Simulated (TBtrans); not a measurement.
# What passes: Pt chain with one H atom in line

The transmission of a Pt chain with one H atom in line, at zero bias (PBE in SIESTA and TBtrans, SZP basis). The grey steps count the channels that the perfect lead has open at each energy, the most that could pass. Spin–orbit coupling is left out. Both spins are treated alike.

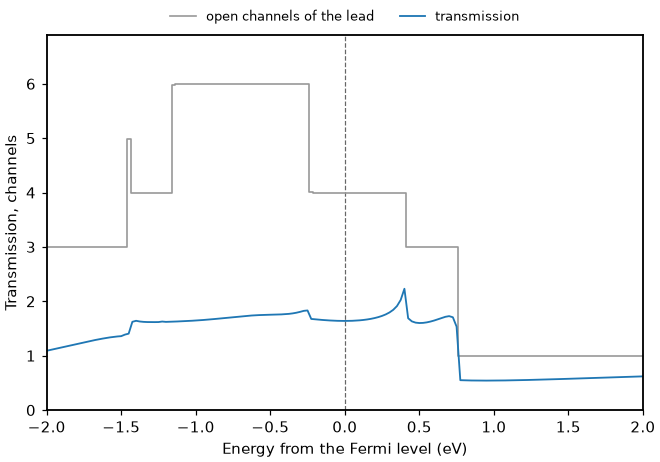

At the Fermi level the lead offers four channels for each spin, of which 1.64 get through. That makes a conductance of 1.64 G₀ (G₀ = 2e²/h). The leads are straight, evenly spaced chains, which a free chain of such atoms needn't be.

Values given without a source come from calculations.

Cost of the run (TBtrans, transmission, PBE, HPt12, 13 atoms, k-mesh 1×1×2, basis SZP, transverse mesh 1×1): 2 s of wall time on 4 MPI ranks of Arm Neoverse N1, shared host. The earlier runs whose files it reads are not counted.
